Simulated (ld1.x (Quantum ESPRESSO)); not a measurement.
Ce: pseudopotential generation

- system: cerium (Ce, Z = 58), core [Kr], reference valence 4d10 4f1 5s2 5p6 5d1 6s1.5 6p0.5, valence charge 22.
- method: PAW potential, PBE, scalar-relativistic, made with ld1.x (Quantum ESPRESSO) 7.5

Input file:
```
 &input
   title='Ce', zed=58., rel=1, dft='PBE', iswitch=3,
   config='[Xe] 4f1 5d1 6s1.5 6p0.5',
   nld=4, rlderiv=3.70, eminld=-10.0, emaxld=5.0, deld=0.04
 /
 &inputp
   pseudotype=3, lpaw=.true., tm=.true., lloc=-1, rcloc=3.10,
   nlcc=.false.,
   which_augfun='PSQ', rmatch_augfun_nc=.true.,
   file_pseudopw='Ce.UPF', file_wfcaegen='ae.wfc', file_wfcncgen='nc.wfc', file_beta='beta', file_chi='chi', file_wfcusgen='us.wfc'
 /
8
5S  1  0   2.00   0.00  1.95  2.00  0.0
6S  2  0   1.50   0.00  1.95  2.00  0.0
5P  2  1   6.00   0.00  3.10  3.40  0.0
6P  3  1   0.50   0.00  3.10  3.40  0.0
4D  3  2  10.00   0.00  1.00  1.84  0.0
5D  4  2   1.00   0.00  1.00  1.84  0.0
4F  4  3   1.00   0.00  1.50  1.80  0.0
4F  4  3   0.00  -0.05  1.50  1.80  0.0
 &test
   configts(1)='4d10 4f1 5s2 5p6 5d1 6s1.5 6p0.5'
 /
```

Run as:
```bash
ld1.x < Ce.in > Ce.out
```

The program's output:
```
     Program LD1 v.7.5
     --------------------------- All-electron run ----------------------------

     Ce
     scalar relativistic calculation

     atomic number is 58.00
     dft =PBE   lsd =0 sic =0 latt =0  beta=0.20 tr2=1.0E-14
     Exchange-correlation= PBE
                           (   1   4   3   4   0   0   0)
     mesh =1255 r(mesh) = 100.94310 a.u. xmin = -7.00 dx = 0.01250
     1 Ry =  13.60569312 eV, c = 137.03599908

     n l     nl                  e(Ry)          e(Ha)          e(eV)
     1 0     1S 1( 2.00)     -2959.9252     -1479.9626    -40271.8335
     2 0     2S 1( 2.00)      -473.9612      -236.9806     -6448.5707
     2 1     2P 1( 6.00)      -424.4671      -212.2335     -5775.1689
     3 0     3S 1( 2.00)      -102.0938       -51.0469     -1389.0563
     3 1     3P 1( 6.00)       -86.3552       -43.1776     -1174.9224
     4 0     4S 1( 2.00)       -20.6923       -10.3462      -281.5334
     4 1     4P 1( 6.00)       -15.5553        -7.7777      -211.6408
     3 2     3D 1(10.00)       -64.0065       -32.0033      -870.8529
     5 0     5S 1( 2.00)        -3.0259        -1.5130       -41.1696
     5 1     5P 1( 6.00)        -1.7491        -0.8745       -23.7972
     4 2     4D 1(10.00)        -8.1631        -4.0816      -111.0650
     4 3     4F 1( 1.00)        -0.4378        -0.2189        -5.9569
     5 2     5D 1( 1.00)        -0.2587        -0.1294        -3.5201
     6 0     6S 1( 1.50)        -0.2991        -0.1496        -4.0696
     6 1     6P 1( 0.50)        -0.1190        -0.0595        -1.6187

     final scf error:  6.1E-15 reached in  34 iterations

     Etot =  -17720.831172 Ry,   -8860.415586 Ha, -241104.190816 eV

     Ekin =   18783.310270 Ry,    9391.655135 Ha,  255559.955363 eV
     Encl =  -42923.611663 Ry,  -21461.805831 Ha, -584005.488012 eV
     Eh   =    6837.827355 Ry,    3418.913677 Ha,   93033.380620 eV
     Exc  =    -418.357134 Ry,    -209.178567 Ha,   -5692.038786 eV

     normalization and overlap integrals

     s(1S/1S) =  1.000000  <r> =   0.0246  <r2> =    0.0008  r(max) =   0.0158
     s(2S/2S) =  1.000000  <r> =   0.1052  <r2> =    0.0131  r(max) =   0.0887
     s(2P/2P) =  1.000000  <r> =   0.0924  <r2> =    0.0104  r(max) =   0.0717
     s(3S/3S) =  1.000000  <r> =   0.2786  <r2> =    0.0887  r(max) =   0.2534
     s(3P/3P) =  1.000000  <r> =   0.2767  <r2> =    0.0887  r(max) =   0.2502
     s(4S/4S) =  1.000000  <r> =   0.6373  <r2> =    0.4581  r(max) =   0.5928
     s(4P/4P) =  1.000000  <r> =   0.6748  <r2> =    0.5175  r(max) =   0.6154
     s(3D/3D) =  1.000000  <r> =   0.2536  <r2> =    0.0758  r(max) =   0.2049
     s(5S/5S) =  1.000000  <r> =   1.5172  <r2> =    2.5850  r(max) =   1.3697
     s(5P/5P) =  1.000000  <r> =   1.7578  <r2> =    3.5006  r(max) =   1.5520
     s(4D/4D) =  1.000000  <r> =   0.7442  <r2> =    0.6422  r(max) =   0.6551
     s(4F/4F) =  1.000000  <r> =   1.1029  <r2> =    1.6165  r(max) =   0.7061
     s(5D/5D) =  1.000000  <r> =   2.9014  <r2> =   10.1525  r(max) =   2.1480
     s(6S/6S) =  1.000000  <r> =   4.3102  <r2> =   21.0206  r(max) =   3.7231
     s(6P/6P) =  1.000000  <r> =   5.8279  <r2> =   38.8866  r(max) =   4.8407

     ------------------------ End of All-electron run ------------------------

     --------------------- Generating PAW atomic setup --------------------

      Generating local potential from pseudized AE potential:
      Matching radius rcloc =   3.1000

      Local pseudo, rcloc= 3.125 Estimated cut-off energy=     2.52 Ry

      Computing core charge for PAW:

       r > 0.46 : true rho core
       r < 0.46 : rho core = a sin(br)/r    a=  59.53  b=   4.97

      Integrated core pseudo-charge :  13.15
      Wfc-us  5S rcutus= 1.993  Estimated cut-off energy=    13.15 Ry
      Wfc-us  6S rcutus= 1.993  Estimated cut-off energy=    23.59 Ry
      Wfc-us  5P rcutus= 3.369  Estimated cut-off energy=     7.81 Ry
      Wfc-us  6P rcutus= 3.369  Estimated cut-off energy=    14.64 Ry
      Wfc-us  4D rcutus= 1.849  Estimated cut-off energy=    37.86 Ry
      Wfc-us  5D rcutus= 1.849  Estimated cut-off energy=    31.71 Ry
      Wfc-us  4F rcutus= 1.803  Estimated cut-off energy=    49.03 Ry
      Wfc-us  4F rcutus= 1.803  Estimated cut-off energy=    56.91 Ry

     Required augmentation: PSQ   radius:    3.400000

     Q pseudized with Bessel functions
     Expected ecutrho=     464.0234 due to l1=  2   l2=  3

     Estimated PAW energy = -788.662990 Ryd

     The PAW screened D coefficients
     1.96875     0.64562     0.00000     0.00000     0.00000     0.00000
     0.00000     0.00000
     0.64562     0.19727     0.00000     0.00000     0.00000     0.00000
     0.00000     0.00000
     0.00000     0.00000    -1.13681     0.32738     0.00000     0.00000
     0.00000     0.00000
     0.00000     0.00000     0.32738     0.04659     0.00000     0.00000
     0.00000     0.00000
     0.00000     0.00000     0.00000     0.00000    -8.67198     0.08982
     0.00000     0.00000
     0.00000     0.00000     0.00000     0.00000     0.08982    -0.18452
     0.00000     0.00000
     0.00000     0.00000     0.00000     0.00000     0.00000     0.00000
    -2.41314    -1.19365
     0.00000     0.00000     0.00000     0.00000     0.00000     0.00000
    -1.19365    -0.59724

     The PAW descreened D coefficients (US)
    -1.87694    -0.78010     0.00000     0.00000     0.00000     0.00000
     0.00000     0.00000
    -0.78010    -0.16444     0.00000     0.00000     0.00000     0.00000
     0.00000     0.00000
     0.00000     0.00000     2.10440    -0.97695     0.00000     0.00000
     0.00000     0.00000
     0.00000     0.00000    -0.97695    -3.27644     0.00000     0.00000
     0.00000     0.00000
     0.00000     0.00000     0.00000     0.00000    -2.73784     1.01332
     0.00000     0.00000
     0.00000     0.00000     0.00000     0.00000     1.01332    -0.06970
     0.00000     0.00000
     0.00000     0.00000     0.00000     0.00000     0.00000     0.00000
     1.26617     0.98745
     0.00000     0.00000     0.00000     0.00000     0.00000     0.00000
     0.98745     0.67838

     ------------------- End of pseudopotential generation -------------------

     --------------------------- All-electron run ----------------------------

     Ce
     scalar relativistic calculation

     atomic number is 58.00
     dft = SLA  PW   PBX  PBC   lsd =0 sic =0 latt =0  beta=0.20 tr2=1.0E-14
     Exchange-correlation=  SLA  PW   PBX  PBC
                           (   1   4   3   4   0   0   0)
     mesh =1255 r(mesh) = 100.94310 a.u. xmin = -7.00 dx = 0.01250
     1 Ry =  13.60569312 eV, c = 137.03599908

     n l     nl                  e(Ry)          e(Ha)          e(eV)
     1 0     1S 1( 2.00)     -2959.9252     -1479.9626    -40271.8335
     2 0     2S 1( 2.00)      -473.9612      -236.9806     -6448.5707
     2 1     2P 1( 6.00)      -424.4671      -212.2335     -5775.1689
     3 0     3S 1( 2.00)      -102.0938       -51.0469     -1389.0563
     3 1     3P 1( 6.00)       -86.3552       -43.1776     -1174.9224
     4 0     4S 1( 2.00)       -20.6923       -10.3462      -281.5334
     4 1     4P 1( 6.00)       -15.5553        -7.7777      -211.6408
     3 2     3D 1(10.00)       -64.0065       -32.0033      -870.8529
     5 0     5S 1( 2.00)        -3.0259        -1.5130       -41.1696
     5 1     5P 1( 6.00)        -1.7491        -0.8745       -23.7972
     4 2     4D 1(10.00)        -8.1631        -4.0816      -111.0650
     4 3     4F 1( 1.00)        -0.4378        -0.2189        -5.9569
     5 2     5D 1( 1.00)        -0.2587        -0.1294        -3.5201
     6 0     6S 1( 1.50)        -0.2991        -0.1496        -4.0696
     6 1     6P 1( 0.50)        -0.1190        -0.0595        -1.6187

     final scf error:  6.1E-15 reached in  34 iterations

     Etot =  -17720.831172 Ry,   -8860.415586 Ha, -241104.190816 eV

     Ekin =   18783.310270 Ry,    9391.655135 Ha,  255559.955363 eV
     Encl =  -42923.611663 Ry,  -21461.805831 Ha, -584005.488012 eV
     Eh   =    6837.827355 Ry,    3418.913677 Ha,   93033.380620 eV
     Exc  =    -418.357134 Ry,    -209.178567 Ha,   -5692.038786 eV

     normalization and overlap integrals

     s(1S/1S) =  1.000000  <r> =   0.0246  <r2> =    0.0008  r(max) =   0.0158
     s(2S/2S) =  1.000000  <r> =   0.1052  <r2> =    0.0131  r(max) =   0.0887
     s(2P/2P) =  1.000000  <r> =   0.0924  <r2> =    0.0104  r(max) =   0.0717
     s(3S/3S) =  1.000000  <r> =   0.2786  <r2> =    0.0887  r(max) =   0.2534
     s(3P/3P) =  1.000000  <r> =   0.2767  <r2> =    0.0887  r(max) =   0.2502
     s(4S/4S) =  1.000000  <r> =   0.6373  <r2> =    0.4581  r(max) =   0.5928
     s(4P/4P) =  1.000000  <r> =   0.6748  <r2> =    0.5175  r(max) =   0.6154
     s(3D/3D) =  1.000000  <r> =   0.2536  <r2> =    0.0758  r(max) =   0.2049
     s(5S/5S) =  1.000000  <r> =   1.5172  <r2> =    2.5850  r(max) =   1.3697
     s(5P/5P) =  1.000000  <r> =   1.7578  <r2> =    3.5006  r(max) =   1.5520
     s(4D/4D) =  1.000000  <r> =   0.7442  <r2> =    0.6422  r(max) =   0.6551
     s(4F/4F) =  1.000000  <r> =   1.1029  <r2> =    1.6165  r(max) =   0.7061
     s(5D/5D) =  1.000000  <r> =   2.9014  <r2> =   10.1525  r(max) =   2.1480
     s(6S/6S) =  1.000000  <r> =   4.3102  <r2> =   21.0206  r(max) =   3.7231
     s(6P/6P) =  1.000000  <r> =   5.8279  <r2> =   38.8866  r(max) =   4.8407

     ------------------------ End of All-electron run ------------------------

     Computing logarithmic derivative in   3.69998

       Warning: n=4, l=2 expected 1 nodes, found 0
       Setting wfc to zero for this iteration
       (This warning will only be printed once per wavefunction)

       Zero norm: self consistency problem; state:  5 (l=  2, j=0.0)

       Warning: n=3, l=2 expected 0 nodes, found 1
       Setting wfc to zero for this iteration
       (This warning will only be printed once per wavefunction)

       Warning: n=4, l=3 expected 0 nodes, found 1
       Setting wfc to zero for this iteration
       (This warning will only be printed once per wavefunction)

       Zero norm: self consistency problem; state:  2 (l=  3, j=0.0)

       Warning: n=1, l=0 expected 0 nodes, found 1
       Setting wfc to zero for this iteration
       (This warning will only be printed once per wavefunction)

       Warning: n=2, l=1 expected 0 nodes, found 1
       Setting wfc to zero for this iteration
       (This warning will only be printed once per wavefunction)

       Zero norm: self consistency problem; state:  5 (l=  2, j=0.0)
       Zero norm: self consistency problem; state:  5 (l=  2, j=0.0)
       Zero norm: self consistency problem; state:  5 (l=  2, j=0.0)
       Zero norm: self consistency problem; state:  2 (l=  3, j=0.0)
       Zero norm: self consistency problem; state:  5 (l=  2, j=0.0)
       Zero norm: self consistency problem; state:  4 (l=  1, j=0.0)
       Zero norm: self consistency problem; state:  5 (l=  2, j=0.0)

       Warning: n=2, l=0 expected 1 nodes, found 0
       Setting wfc to zero for this iteration
       (This warning will only be printed once per wavefunction)

       Zero norm: self consistency problem; state:  6 (l=  0, j=0.0)

       Warning: n=3, l=1 expected 1 nodes, found 3
       Setting wfc to zero for this iteration
       (This warning will only be printed once per wavefunction)

       Zero norm: self consistency problem; state:  7 (l=  1, j=0.0)

 %%%%%%%%%%%%%%%%%%%%%%%%%%%%%%%%%%%%%%%%%%%%%%%%%%%%%%%%%%%%%%%%%%%%%%%%%%%%%%
     Error in routine new_paw_hamiltonian (1):
     negative rho
 %%%%%%%%%%%%%%%%%%%%%%%%%%%%%%%%%%%%%%%%%%%%%%%%%%%%%%%%%%%%%%%%%%%%%%%%%%%%%%

     stopping ...
```

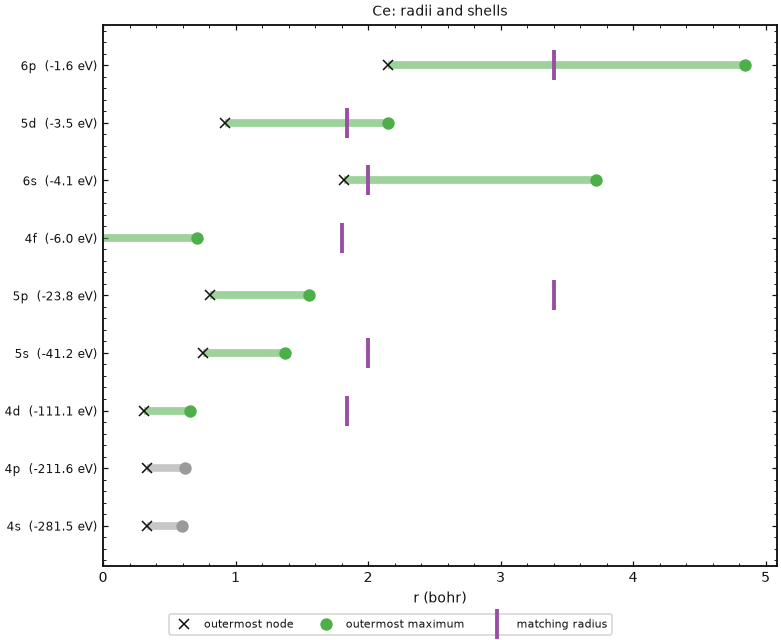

Fig. 1: Outer shells of the all-electron reference atom: each bar runs from the outermost node (or the nucleus) to the outermost maximum of u(r); the tick is the radius chosen for the pseudo-wave. Shells without a tick have no pseudo-wave of their own. Levels, nodes and maxima are from ld1.x, scalar-relativistic.

- Radii against the shells: 4d: 1.84 bohr, outside the maximum; 5s: 2.00 bohr, outside the maximum; 5p: 3.40 bohr, outside the maximum; 4f: 1.80 bohr, outside the maximum; 6s: 2.00 bohr, between node and maximum; 5d: 1.84 bohr, between node and maximum; 6p: 3.40 bohr, between node and maximum.

What the run reported:

| quantity | value |
| --- | --- |
| outcome | ended with an error |
| hardware | 1 CPU thread, shared host |
| wall time | 0.69 s |

Diagnosis:

The generator stopped with the message “new_paw_hamiltonian: negative rho”. In words: the spherical valence density built from the smooth waves and the augmentation charge turned negative at some radius.
